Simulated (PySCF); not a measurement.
# NaSb (triplet): what the fields show

| atom | x (Å) | y (Å) | z (Å) |
| --- | --- | --- | --- |
| Na | 0.0000 | 0.0000 | -2.4694 |
| Sb | 0.0000 | 0.0000 | 0.4696 |

Core potentials replace the inner electrons of Sb.

Level of theory: PySCF 2.14.0, PBE0/aug-cc-pVDZ(-PP), non-relativistic Hamiltonian with scalar-relativistic core potentials where named, at a bond length of 2.939 Å.

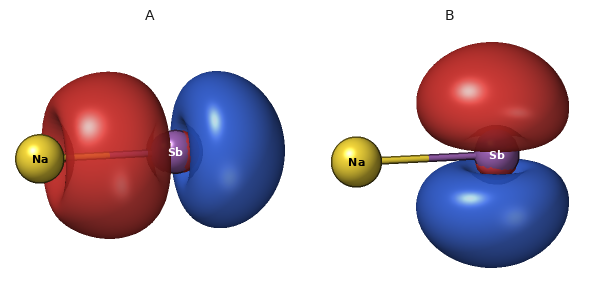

Figure 1. Two frontier α-spin orbitals, each drawn at the value that holds 80 % of its norm (blue and red are the two phases), in no order; of a degenerate pair one member is drawn.

Name the orbitals and rank them from lowest to highest energy.

Answer. Orbital B: π, occupied in this spin, −5.22 eV; mainly on Sb (100 %).
Orbital A: σ, occupied in this spin, −5.07 eV; mainly on Sb (85 %).

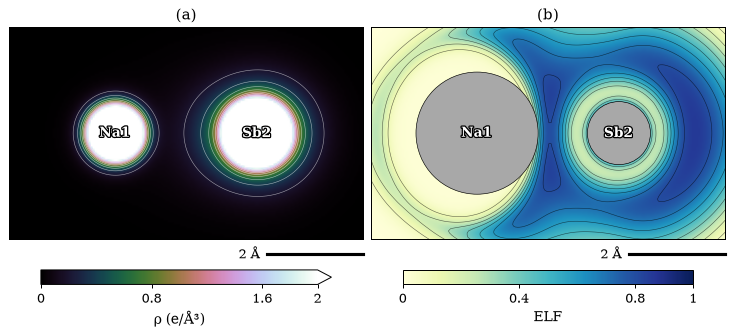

Figure 2. (a) electron density; (b) ELF on a plane that holds the molecular axis. Grey discs cover the atomic cores in the ELF map.

Describe what can be read from this map.

Answer. The plane passes through Na and Sb nuclei. Na–Sb (2.94 Å): the density is about 0.22 e/Å³ at the midpoint; the ELF peaks at about 0.80 in the valence shell of Sb, 1.5 Å from its nucleus, and drops to about 0.25 between the two atoms. The ELF also peaks beside Sb2, away from the bonds: non-bonding electrons, paired or unpaired.

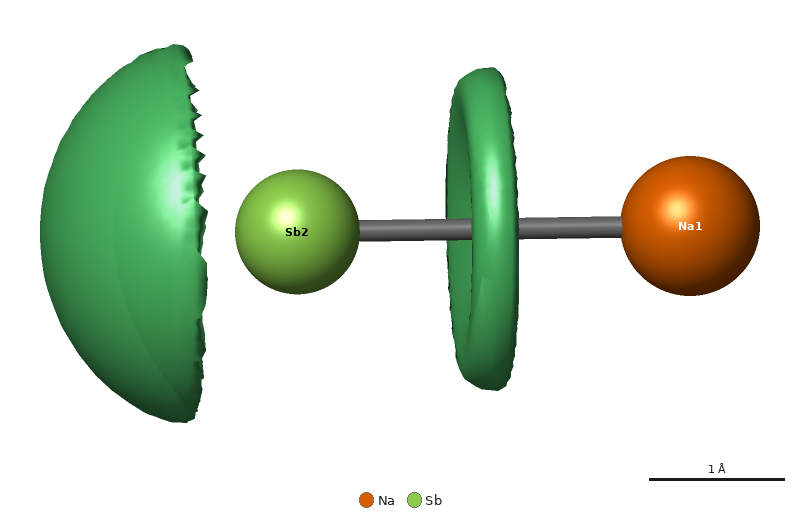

Figure 3. Isosurface of the electron localisation function at 0.8 (green), seen from one side. Core shells and regions of very low density are left out.

Identify the bonds, lone pairs and shells in this picture.

Answer. The surface consists of one lobe of the valence shell of Sb pointing towards Na and one lobe on Sb, pointing away from the bonds (non-bonding electrons).
